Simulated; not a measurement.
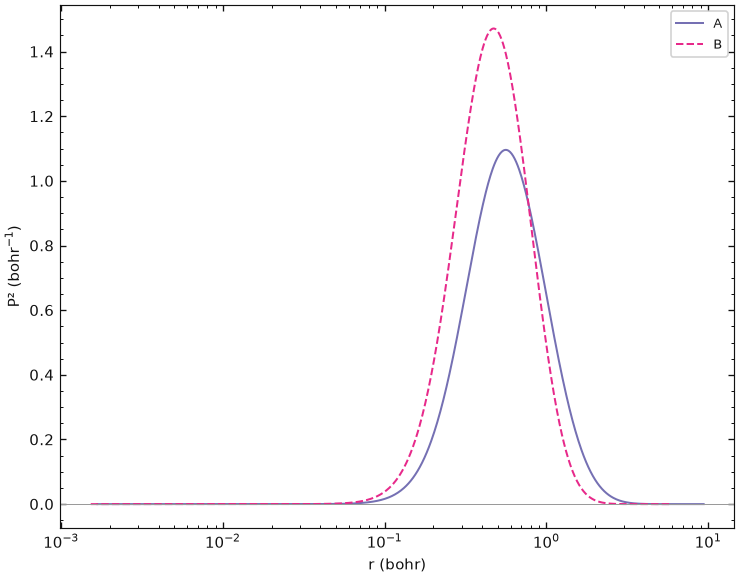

Two nuclei with the same 29 electrons, [Ar] 3d10 4s1 (high spin), were computed: As⁴⁺; Zn⁺. Computed with the in-house radial solver: non-relativistic Kohn-Sham, LB94 model potential, spin-polarised, spherical densities, point nucleus.

The plot shows P² of the 3d up orbital in both runs.

Which curve belongs to which run?

A is Zn⁺ (⟨r⟩ = 0.870 bohr, eigenvalue −28.5 eV); B is As⁴⁺ (⟨r⟩ = 0.659 bohr, eigenvalue −103.6 eV). The larger nuclear charge pulls the orbital in.

Cost: of two timed runs behind this, the shorter needed 6.7 s of wall time and the longer 7.5 s, on one thread (processor not recorded).
